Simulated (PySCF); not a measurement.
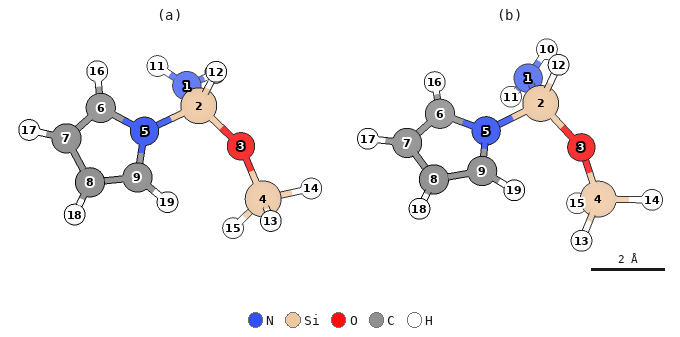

The structure of C4H10N2OSi2 before (left) and after (right) a relaxation, at one scale.

The picture is a ball-and-stick view, seen at a tilt.

The start comes from GFN2-xTB. Its atoms were then displaced at random by about 0.01 Å.

Method: PySCF, PBE0-D3(BJ)/def2-SVP geometry optimisation, gas phase. 

### What changed between the two?

After 20 geometry steps the energy has fallen by 10.4 kcal/mol. H13 moves most after the best rigid fit: 1.19 Å. Largest moves by element: H 1.19 Å, C 0.47 Å, N 0.26 Å, Si 0.25 Å, O 0.24 Å. Some distances before and after: O3–Si4 1.597 → 1.660 Å, Si4–H15 1.449 → 1.495 Å, Si4–H13 1.448 → 1.492 Å, Si2–O3 1.617 → 1.653 Å. Bond angles that change, for instance: Si2–O3–Si4 156.1° → 144.0°, N1–Si2–H12 119.3° → 108.3°, N1–Si2–O3 108.5° → 117.6°. Among other motions, torsion angles change about Si2–O3 by about 35°. The run took 11 min on 1 thread of Arm Neoverse N1, with other jobs on the host.
